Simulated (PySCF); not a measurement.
**C₆H₁₃NOSi (SMILES [H]/N=C/C(C)(C)[SiH2]C(C)=O): density, localisation and related maps**

Input file:

```
{"job": {"kind": "nmr", "xc": "PBE0", "basis": "pcSseg-1"}, "charge": 0, "multiplicity": 1}
C      2.905566     1.235854     0.689560
C      1.881689     0.136617     0.700342
O      1.752101    -0.609361     1.645727
Si     0.778971    -0.033208    -0.861774
C     -1.000574    -0.458920    -0.292801
C     -1.081495    -1.781157     0.468615
C     -1.991469    -0.476140    -1.457548
C     -1.338045     0.669414     0.611569
N     -0.498180     1.603549     0.657512
H      3.493989     1.240536     1.604629
H      2.386533     2.183716     0.573669
H      3.553144     1.101873    -0.173591
H      0.857344     1.159092    -1.699126
H      1.278242    -1.191274    -1.627856
H     -2.082478    -1.938587     0.871791
H     -0.369094    -1.790396     1.289573
H     -0.849015    -2.607498    -0.199099
H     -1.740965    -1.282166    -2.142910
H     -3.010095    -0.633447    -1.101187
H     -1.956320     0.462673    -2.005640
H     -2.276193     0.637650     1.177935
H     -0.704064     2.390563     1.269761
```

Run with:

```sh
OMP_NUM_THREADS=1 python probes_run.py task.json out
```

Geometry: GFN2-xTB.

Computed with PBE0/pcSseg-1, SCF density, gas phase, non-relativistic (PySCF).

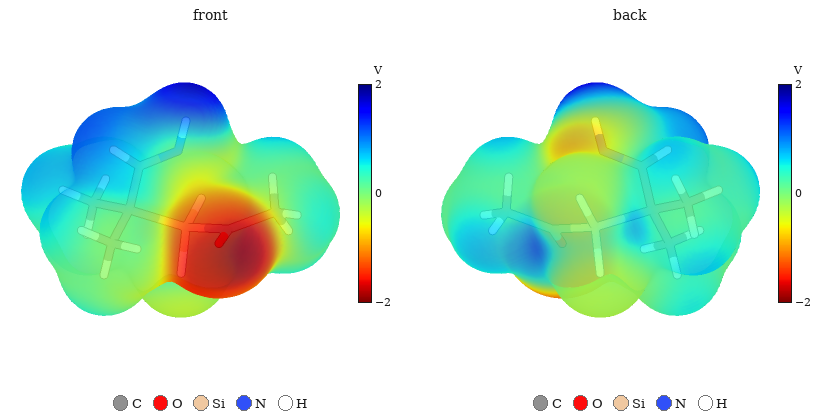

Figure 1. The molecular electrostatic potential painted on the density surface at 0.002 e/bohr³, seen from the front and from behind; red is negative and blue positive.

### Where is the surface potential most negative and most positive?

The most negative region (about −1.8 V) lies over O3, the most positive (about +1.7 V) over H22. O3 is a likely acceptor of a hydrogen bond.

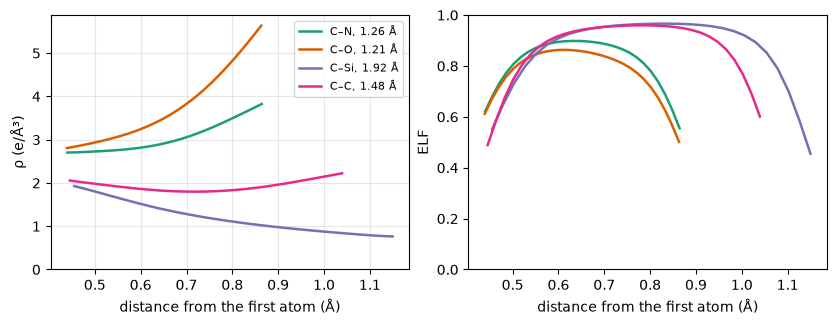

Figure 2. Total electron density and ELF along straight lines between neighbouring atoms. The curves leave out the atomic cores.

### What can be read from the curves?

C–N (1.26 Å): ρ is about 2.9 e/Å³ halfway; the ELF peaks at about 0.90 between the atoms; a short, multiple covalent bond.
C–O (1.21 Å): ρ is about 3.3 e/Å³ halfway; the ELF peaks at about 0.85 between the atoms: a short, multiple covalent bond.
C–Si (1.92 Å): ρ is about 0.92 e/Å³ halfway; the ELF peaks at about 0.95 between the atoms; localised, covalent bonding.
C–C (1.48 Å): ρ is about 1.8 e/Å³ halfway; the ELF peaks at about 0.95 between the atoms, as expected for a shared electron pair.

The PBE0/pcSseg-1 NMR shielding run behind this (22 atoms in its input) took 76 s of wall time on one thread of Arm Neoverse V1, with a peak memory of 1 GiB. The host was shared with other jobs, which can slow a run.
